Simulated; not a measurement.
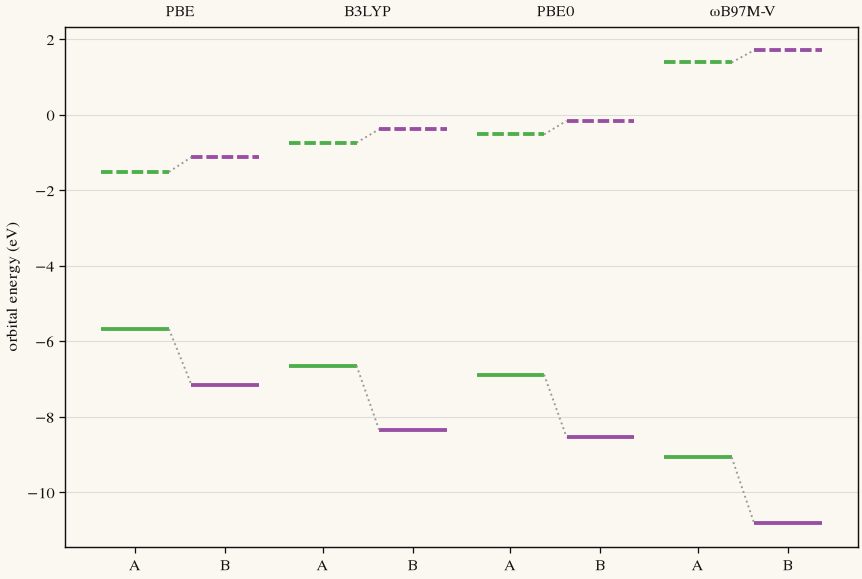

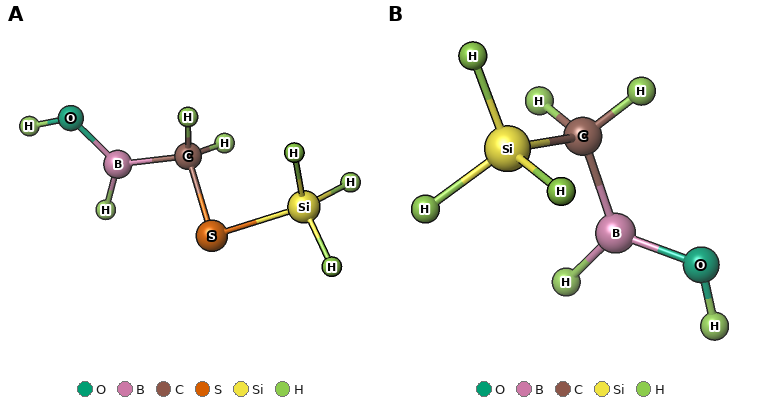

One change: A, CH₇BOSSi (SMILES OBCS[SiH3]), becomes B, CH₇BOSi (SMILES OBC[SiH3]). SiH₃S (bound through S) on C is replaced by SiH₃. HOMO (solid) and LUMO (dashed) computed in def2-TZVPP at PBE0-D4/def2-TZVP geometries, both minima by their frequencies, gas phase. Empty levels above zero depend strongly on the basis.

**What does the change do to HOMO and LUMO?**

PBE: the HOMO falls by 1.47 eV, the LUMO rises by 0.39 eV, and the separation goes from 4.16 to 6.03 eV. B3LYP: the HOMO falls by 1.69 eV, the LUMO rises by 0.36 eV, and the separation goes from 5.90 to 7.95 eV. PBE0: the HOMO falls by 1.66 eV, the LUMO rises by 0.36 eV, and the separation goes from 6.36 to 8.38 eV. ωB97M-V: the HOMO falls by 1.75 eV, the LUMO rises by 0.32 eV, and the separation goes from 10.46 to 12.53 eV.

**Do the functionals agree on the effect?**

They agree on the direction for both levels; the HOMO shift lies between −1.75 and −1.47 eV and the LUMO shift between 0.32 and 0.39 eV, while the separations themselves differ by up to 6.5 eV between functionals.

Note: one conformer of each flexible molecule.
